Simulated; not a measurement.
# Electrostatic potential of W(113)

A slab of W(113) between vacuum on both sides (PBE, 8 × 8 k-points in the plane). The curve is the electrostatic potential energy of an electron, averaged over planes parallel to the surface; zero is the Fermi level.

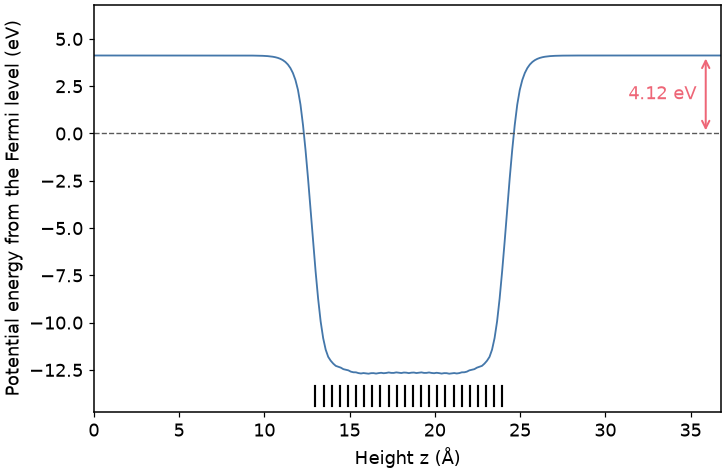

Away from the slab the potential is flat, and its height above the Fermi level is the work function: 4.12 eV on both faces. The ticks at the foot mark the 24 atomic layers, 11.0 Å from the first to the last. Near the atoms the curve depends on how their cores are smoothed; only its flat parts count here.

Values given without a source come from calculations.

Run time: 5.3 min on 4 threads of Arm Neoverse V2, shared host (SCF, PBE, W, 24 atoms, k-mesh 8×8×1, cutoff 420 eV).
